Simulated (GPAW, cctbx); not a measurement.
# AgPt₃: does the functional change the density? PBE, LDA and SCAN

AgPt₃, cubic, space group Pm3̄m (No. 221), with a = 4.003 Å. The same cell was run with PBE, LDA and SCAN in GPAW, and the bars show how far three structure factors of the conventional cell lie from those by PBE. The geometry is the one relaxed with PBE. Core electrons are frozen as in free atoms, for SCAN as in those by PBE.

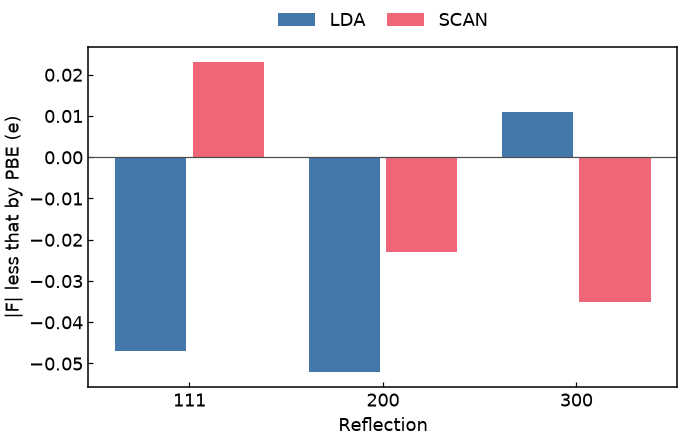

| functional | F(111) (e) | F(200) (e) | F(300) (e) |
| --- | --- | --- | --- |
| PBE | 231.286 | 221.525 | 24.553 |
| LDA | 231.239 | 221.473 | 24.564 |
| SCAN | 231.309 | 221.502 | 24.518 |

The largest difference is −0.052 e, by LDA on 200. For comparison, bonding itself changes |F| of 200 by −0.483 e with PBE, so the choice of functional is a small correction to it. Whether AgPt₃ takes this structure at room conditions isn't tested here.

Unless a measurement is named, the values are calculated.

Run times and hardware (AgPt3), on shared hosts:

| program | run | level | atoms | k-mesh | cutoff | hardware | runs | wall time |
| --- | --- | --- | --- | --- | --- | --- | --- | --- |
| GPAW | SCF and density | PBE | 4 | 6×6×6 | 450 eV | 4 MPI ranks of Arm Neoverse N1 | 1 | 17 s |
| cctbx | structure factors | – | – | – | – | 1 thread of Arm Neoverse N1 | 3 | 0.42 to 0.44 s each |
| GPAW | SCF and density | LDA | 4 | 6×6×6 | 450 eV | 4 MPI ranks of Arm Neoverse N1 | 1 | 16 s |
| GPAW | SCF and density | SCAN | 4 | 6×6×6 | 450 eV | 4 MPI ranks of Arm Neoverse N1 | 1 | 29 s |

Each time is that of one step. Some steps read the files of earlier runs, which need not all be listed here.
